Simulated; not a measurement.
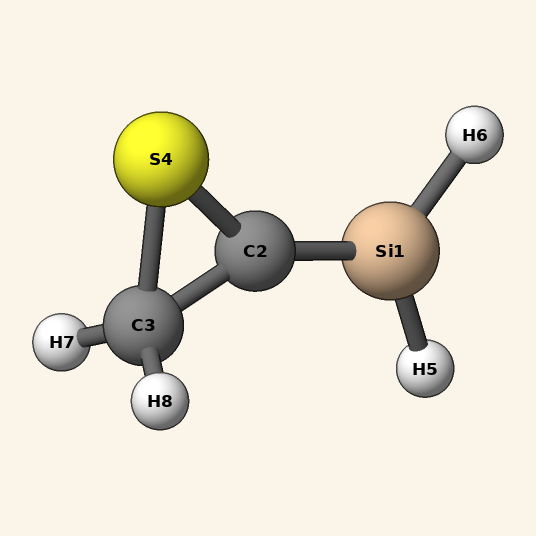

The questions are on Mulliken charges. The geometry was computed by an optimisation with PBE0-D4/def2-TZVP. No frequency run is at hand to confirm it as a minimum. Level of theory: RKS PBE0-D4/def2-TZVP.

List the Mulliken charges.

```json
{"atom": "Si1", "value (e)": "0.08"}
{"atom": "C2", "value (e)": "−0.17"}
{"atom": "C3", "value (e)": "−0.17"}
{"atom": "S4", "value (e)": "−0.06"}
{"atom": "H5", "value (e)": "0.02"}
{"atom": "H6", "value (e)": "0.02"}
{"atom": "H7", "value (e)": "0.14"}
{"atom": "H8", "value (e)": "0.14"}
```

Mulliken values depend strongly on the basis set and can even reverse the polarity of a bond.

Run time: the PBE0-D4/def2-TZVP run behind this (8 atoms in its input) needed 20 s on 2 threads of Arm Neoverse V2. The host was shared with other jobs. The program was a development build.
